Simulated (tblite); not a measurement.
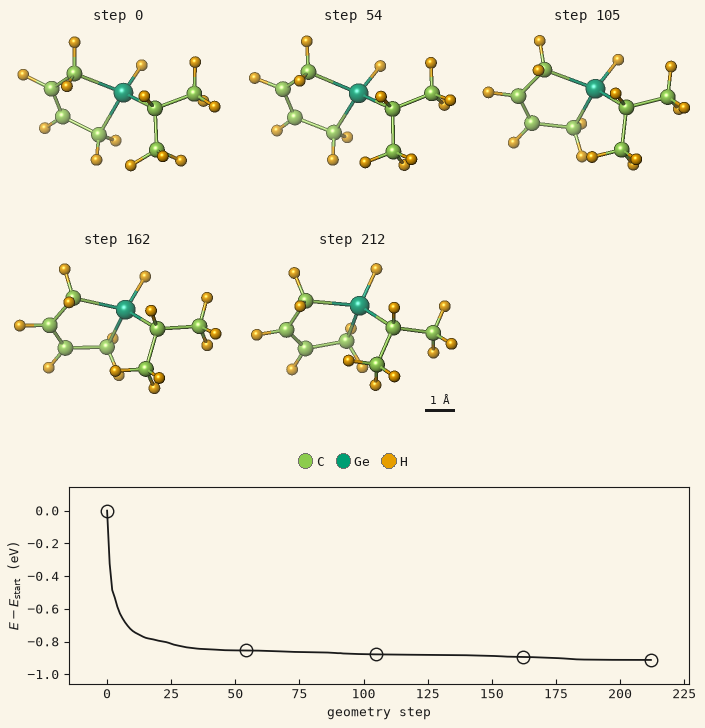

Frames of a relaxation of C7H14Ge, marked on the history of the run. A ball-and-stick model, seen at a tilt.

Level of theory: tblite, GFN2-xTB geometry optimisation, gas phase. 

Question: What happens along the run?

Answer: The atom that moves furthest after the best rigid fit is an H atom (1.65 Å). By element the largest moves are H 1.65 Å, C 0.90 Å, Ge 0.40 Å. Some distances before and after: C–Ge 1.929 → 2.015 Å, C–H 1.144 → 1.082 Å, C–C 1.274 → 1.322 Å, C–H 1.131 → 1.089 Å. Among the angles between lasting bonds that change: Ge–C–C 97.3° → 103.3°, Ge–C–H 106.9° → 112.4°, C–Ge–H 115.0° → 109.7°. Among other motions, torsion angles change about C–Ge by about 50°, C–Ge by about 35°, C–Ge by about 35°. The energy falls by 0.912 eV in 212 geometry steps. From step 0 to 54: an H atom moves most (0.52 Å), energy −0.854 eV. From step 54 to 105: an H atom moves most (0.70 Å), energy −0.024 eV. From step 105 to 162: an H atom moves most (0.52 Å), energy −0.016 eV. From step 162 to 212: an H atom moves most (0.62 Å), energy −0.019 eV.

```json
{"step": "0", "E − E(0), eV": "0.0000"}
{"step": "1", "E − E(0), eV": "-0.3242"}
{"step": "2", "E − E(0), eV": "-0.4855"}
{"step": "3", "E − E(0), eV": "-0.5316"}
{"step": "4", "E − E(0), eV": "-0.5871"}
{"step": "5", "E − E(0), eV": "-0.6284"}
{"step": "6", "E − E(0), eV": "-0.6576"}
{"step": "7", "E − E(0), eV": "-0.6825"}
{"step": "8", "E − E(0), eV": "-0.7034"}
{"step": "9", "E − E(0), eV": "-0.7214"}
{"step": "10", "E − E(0), eV": "-0.7355"}
{"step": "21", "E − E(0), eV": "-0.7978"}
{"step": "31", "E − E(0), eV": "-0.8354"}
{"step": "42", "E − E(0), eV": "-0.8492"}
{"step": "53", "E − E(0), eV": "-0.8543"}
{"step": "63", "E − E(0), eV": "-0.8572"}
{"step": "74", "E − E(0), eV": "-0.8637"}
{"step": "84", "E − E(0), eV": "-0.8663"}
{"step": "95", "E − E(0), eV": "-0.8747"}
{"step": "106", "E − E(0), eV": "-0.8786"}
{"step": "116", "E − E(0), eV": "-0.8803"}
{"step": "127", "E − E(0), eV": "-0.8820"}
{"step": "138", "E − E(0), eV": "-0.8830"}
{"step": "148", "E − E(0), eV": "-0.8866"}
{"step": "159", "E − E(0), eV": "-0.8932"}
{"step": "169", "E − E(0), eV": "-0.8972"}
{"step": "180", "E − E(0), eV": "-0.9058"}
{"step": "191", "E − E(0), eV": "-0.9111"}
{"step": "201", "E − E(0), eV": "-0.9120"}
{"step": "212", "E − E(0), eV": "-0.9124"}
```

Run time: the GFN2-xTB geometry optimisation behind this (22 atoms in its input) took 1.9 s (wall time) on one thread of Arm Neoverse V1, with a peak memory of 0.18 GiB. The host was shared, so the time is rough.
